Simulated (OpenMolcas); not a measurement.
## Run report: Os⁶⁺ complex, multiconfigurational calculation

System: Os⁶⁺ with 6 ligands (F; tetragonal octahedron, 1.85 Å), with no charges around it.
Method: state-averaged SS-CASPT2, IPEA shift 0.25, imaginary shift 0.1 hartree, closed shells 5s 5p of the metal and the valence shells of the ligands correlated, active space 2 electrons in the shell 5d, basis ANO-RCC-VDZP on the metal and ANO-RCC-VDZP on the ligands, DKH2 scalar Hamiltonian, spin-orbit coupling by RASSI with atomic mean-field integrals (OpenMolcas).

## Input file
```
&GATEWAY
Coord
7

Os 0.0 0.0 0.0
F 1.850000 0.000000 0.000000
F 0.000000 1.850000 0.000000
F -1.850000 0.000000 0.000000
F 0.000000 -1.850000 0.000000
F 0.000000 0.000000 1.912900
F 0.000000 0.000000 -1.912900
Basis=Os.ANO-RCC-VDZP,F.ANO-RCC-VDZP
Group=XYZ
NoMove
AngMom=0.0 0.0 0.0
AMFI
RICD
&SEWARD
&RASSCF
FileOrb=start.orb
Symmetry=1
Spin=3
nActEl=2 0 0
Inactive=30 34
Ras2=5 0
CIRoot=10 10 1
SDav=10
CIMx=300
Iter=150 100
PrWF=0.3
OrbListing=Nothing
MaxOrb=0
LevShft=1.0
>>> COPY $Project.JobIph JOB001
&RASSCF
FileOrb=start.orb
Symmetry=1
Spin=1
nActEl=2 0 0
Inactive=30 34
Ras2=5 0
CIRoot=15 15 1
SDav=15
CIMx=300
Iter=150 100
PrWF=0.3
OrbListing=Nothing
MaxOrb=0
LevShft=1.0
>>> COPY $Project.JobIph JOB002
&RASSI
NrOfJobIphs=2 10 15
1 2 3 4 5 6 7 8 9 10
1 2 3 4 5 6 7 8 9 10 11 12 13 14 15
IphNames
JOB001
JOB002
EJob
SpinOrbit
DIPRint=1.0
SOCoupling=1000.0
Subsets=2
Property=9
'ANGMOM' 1 'ANGMOM' 2 'ANGMOM' 3 'MLTPL  1' 1 'MLTPL  1' 2 'MLTPL  1' 3
'AMFI' 1 'AMFI' 2 'AMFI' 3
SOProperty=3
'ANGMOM' 1 'ANGMOM' 2 'ANGMOM' 3
>>> COPY JOB001 $Project.JobIph
&CASPT2
Multistate=10 1 2 3 4 5 6 7 8 9 10
NoMult
Frozen=17 19
IPEA=0.25
Imaginary=0.1
MaxIter=60
WThr=0.0 0.3 0.05
PrWF=0.5
NoMix
>>> COPY JOB002 $Project.JobIph
&CASPT2
Multistate=15 1 2 3 4 5 6 7 8 9 10 11 12 13 14 15
NoMult
Frozen=17 19
IPEA=0.25
Imaginary=0.1
MaxIter=60
WThr=0.0 0.3 0.05
PrWF=0.5
NoMix
```

The file start.orb holds starting orbitals from an earlier step. A driver script formed the levels outside the program, from RASSI's spin-orbit matrix and the CASPT2 energies (for multi-state variants, the effective Hamiltonian), averaged over the components of each term or state. The log and the time are those of the CASPT2 step.

Hardware: 1 thread of Arm Neoverse V1, 24 GiB of memory available, shared host.

Run as:
```bash
OMP_NUM_THREADS=1 MOLCAS_MEM=2457 MOLCAS_PROJECT=a pymolcas a.inp > a.log  # once for each step of the input, in one work folder
```

## The program's output (extracts)
```
--- CASPT2 ---
Orbital specifications:
      -----------------------

      Symmetry species                           1   2
                                                ag  au
      Frozen orbitals                           17  19
      Inactive orbitals                         13  15
      Active orbitals                            5   0
      Secondary orbitals                        43  40
      Deleted orbitals                           0   0
      Number of basis functions                 78  74
Type of calculation                        SS-CASPT2
      Fock operator                              state-specific
      IPEA shift                                 0.25
      Real shift                                 0.00
      Imaginary shift                            0.10
      The input orbitals will be transformed to quasi-canonical
Reference energy:      -17834.8247489779
      E2 (Non-variational):      -1.7565931403
      Shift correction:          -0.0022205312
      E2 (Variational):          -1.7588136715
      Total energy:          -17836.5835626494
      Residual norm:              0.0000001349
      Reference weight:           0.65663
      Contributions to the CASPT2 correlation energy
      Active & Virtual Only:         -0.0024107364
      One Inactive Excited:          -0.1246125853
      Two Inactive Excited:          -1.6295698186
Reference energy:      -17834.8186481578
      E2 (Non-variational):      -1.7577376783
      Shift correction:          -0.0022372963
      E2 (Variational):          -1.7599749745
      Total energy:          -17836.5786231323
      Residual norm:              0.0000002113
      Reference weight:           0.65605
      Contributions to the CASPT2 correlation energy
      Active & Virtual Only:         -0.0025050992
      One Inactive Excited:          -0.1254395861
      Two Inactive Excited:          -1.6297929929
::    CASPT2 Root  1     Total energy: -17836.58356265
::    CASPT2 Root  2     Total energy: -17836.57862313
::    CASPT2 Root  3     Total energy: -17836.57862311
::    CASPT2 Root  4     Total energy: -17836.40777187
::    CASPT2 Root  5     Total energy: -17836.40130322
::    CASPT2 Root  6     Total energy: -17836.40130332
::    CASPT2 Root  7     Total energy: -17836.37717155
::    CASPT2 Root  8     Total energy: -17836.37717165
::    CASPT2 Root  9     Total energy: -17836.36042909
::    CASPT2 Root 10     Total energy: -17836.21723907
--- CASPT2 ---
Orbital specifications:
      -----------------------

      Symmetry species                           1   2
                                                ag  au
      Frozen orbitals                           17  19
      Inactive orbitals                         13  15
      Active orbitals                            5   0
      Secondary orbitals                        43  40
      Deleted orbitals                           0   0
      Number of basis functions                 78  74
Type of calculation                        SS-CASPT2
      Fock operator                              state-specific
      IPEA shift                                 0.25
      Real shift                                 0.00
      Imaginary shift                            0.10
      The input orbitals will be transformed to quasi-canonical
Reference energy:      -17834.7875637243
      E2 (Non-variational):      -1.7682164773
      Shift correction:          -0.0023150167
      E2 (Variational):          -1.7705314940
      Total energy:          -17836.5580952183
      Residual norm:              0.0000001732
      Reference weight:           0.65289
      Contributions to the CASPT2 correlation energy
      Active & Virtual Only:         -0.0044383966
      One Inactive Excited:          -0.1257901820
      Two Inactive Excited:          -1.6379878987
Reference energy:      -17834.7810341675
      E2 (Non-variational):      -1.7686652278
      Shift correction:          -0.0022876579
      E2 (Variational):          -1.7709528857
      Total energy:          -17836.5519870532
      Residual norm:              0.0000002077
      Reference weight:           0.65327
      Contributions to the CASPT2 correlation energy
      Active & Virtual Only:         -0.0045204901
      One Inactive Excited:          -0.1266060517
      Two Inactive Excited:          -1.6375386859
::    CASPT2 Root  1     Total energy: -17836.55809522
::    CASPT2 Root  2     Total energy: -17836.55198705
::    CASPT2 Root  3     Total energy: -17836.55198708
::    CASPT2 Root  4     Total energy: -17836.56203807
::    CASPT2 Root  5     Total energy: -17836.55728910
::    CASPT2 Root  6     Total energy: -17836.51900682
::    CASPT2 Root  7     Total energy: -17836.38556784
::    CASPT2 Root  8     Total energy: -17836.38007404
::    CASPT2 Root  9     Total energy: -17836.38007392
::    CASPT2 Root 10     Total energy: -17836.36358947
::    CASPT2 Root 11     Total energy: -17836.36358944
::    CASPT2 Root 12     Total energy: -17836.34985517
::    CASPT2 Root 13     Total energy: -17836.19794176
::    CASPT2 Root 14     Total energy: -17836.19993356
::    CASPT2 Root 15     Total energy: -17836.14794583
```

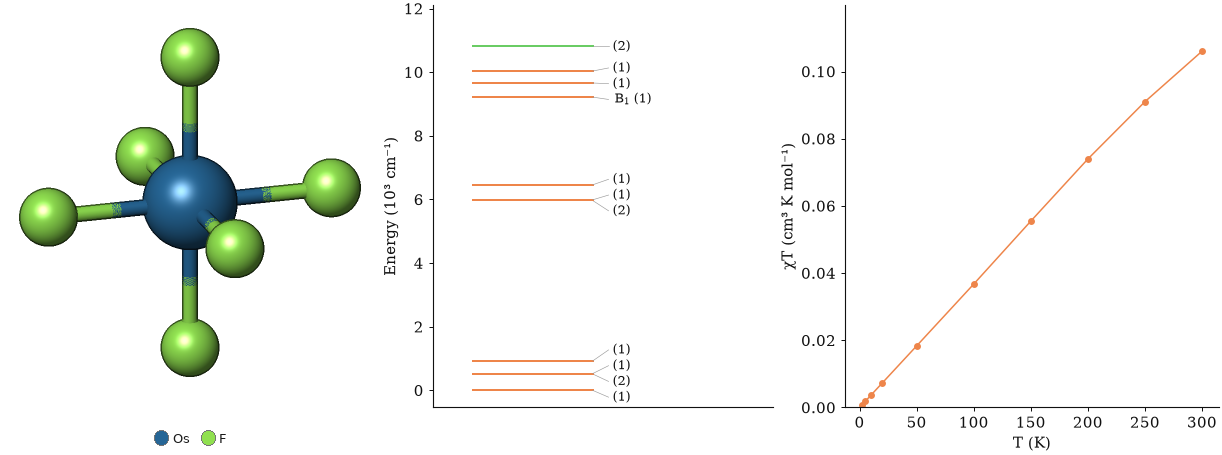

Os⁶⁺ (5d²) with 6 ligands, F⁻, at 1.85 Å (arrangement: tetragonal octahedron, D4h), axial distortion 1.034, and its levels and susceptibility. Labels give the representation in O, Td, D4 or D3 as the site allows (double group for half-integer spin) where it could be assigned and, in brackets, the degeneracy; spin-free states, where drawn, share the zero of the spin-orbit levels. Powder susceptibility by Van Vleck's formula. The ground level is non-degenerate, 89 % from states of spin multiplicity 3. The next level lies at 515 cm⁻¹. χT is close to 0 cm³ K mol⁻¹ at 2 K and 0.106 at 300 K, an effective moment of 0.92 μB.

## Results in brief

| quantity | value |
| --- | --- |
| outcome | converged |
| energy of the lowest spin-free term | −17836.58356 hartree |
| energy of the lowest spin-orbit level | −17836.60080 hartree |
| CASPT2 correlation energy | −1.7588 hartree |
| largest spread among components of a term | 0.0 cm⁻¹ |
| lowest reference weight | 0.629 |
| wall time | 79 s |
| peak memory | 0.6 GiB |

## Remarks

Caveats: covalent bonds, ligand orbitals missing from the active space; distances are set from ionic radii, not optimised.
